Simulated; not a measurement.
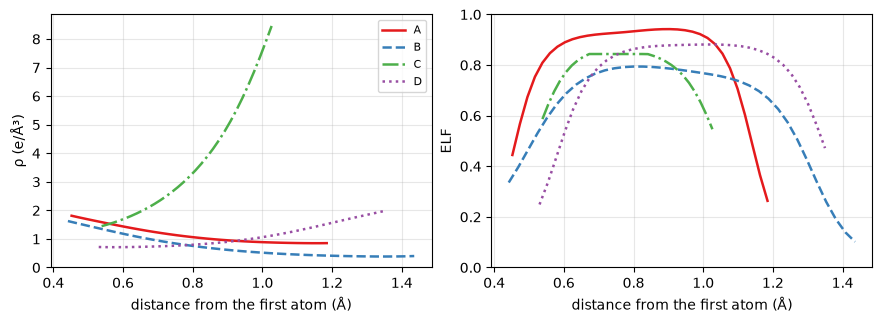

The picture shows: CH3BClF2···H3Si. Total electron density and electron localisation function along straight lines between neighbouring atoms. The curves leave out the atomic cores.

A transition-state structure; geometry: PBE0-D4/def2-TZVP.

These are results of RKS PBE0-D4/def2-TZVPP, not measurements.

```xyz
12

B    -1.1650   -0.0940   -0.5299
C     0.4920   -0.3870   -0.9002
F    -1.9075   -0.5500   -1.5558
F    -1.3865    1.2374   -0.2414
Si    0.5511    0.4796    1.1306
Cl   -1.4702   -1.1332    1.0649
H     1.4182    1.5127    0.5139
H    -0.3434    1.1714    2.0708
H     1.3814   -0.5418    1.8024
H     0.7970    0.3411   -1.6505
H     0.2406   -1.3481   -1.3592
H     1.3921   -0.6882   -0.3457
```

**Which curve belongs to which contact (B–Cl, B–F, C–B and C–Si)? The first atom named is at distance zero.**

Curve A: C–B (1.72 Å): ρ is about 0.99 e/Å³ halfway, with its minimum of 0.85 e/Å³ about 1.2 Å from C; the ELF peaks at about 0.95 between the atoms: a shared electron pair. Curve B: C2···Si5 (2.21 Å): the density falls to about 0.38 e/Å³ on the way; the ELF peaks at about 0.80 between the atoms. Curve C: B–F (1.35 Å): ρ at the midpoint is about 2.1 e/Å³; the ELF peaks at about 0.85 between the atoms, as expected for a shared but strongly polarised pair. Curve D: B–Cl (1.93 Å): the density is about 1 e/Å³ at the midpoint, with its minimum of 0.71 e/Å³ about 0.6 Å from B; the ELF peaks at about 0.90 between the atoms: a polar covalent bond.

Cost: the PBE0-D4/def2-TZVPP run behind this (12 atoms in its input) took 2.8 s of wall time on 8 threads of Arm Neoverse V2. Command: `dft run in.yaml --threads 8 --pin off --events-out ev --progress --plain --max-ram 19148MiB`. The host was shared, and the program was a development build.
